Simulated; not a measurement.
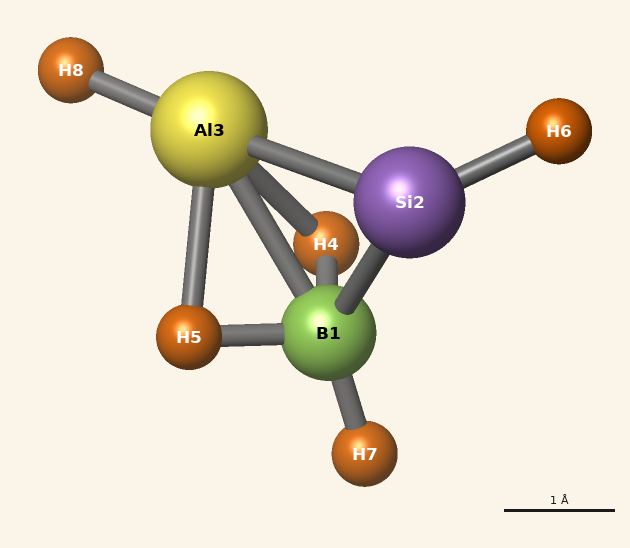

The species is neutral and a spin doublet. The geometry was computed by an optimisation with PBE-D4/def2-SVP. No frequency run is at hand to confirm it as a minimum.

List the bonds and their lengths.

```csv
bond,length (Å)
B1–Si2,2.071
B1–Al3,2.149
B1–H4,1.296
B1–H5,1.295
B1–H7,1.216
Si2–Al3,2.346
Si2–H6,1.512
Al3–H4,1.927
Al3–H5,1.893
Al3–H8,1.598
```

Timing: the run behind this (8 atoms in its input) needed 17 s of wall time on 2 threads of Arm Neoverse V2. The host was shared with other jobs. The program was a development build.
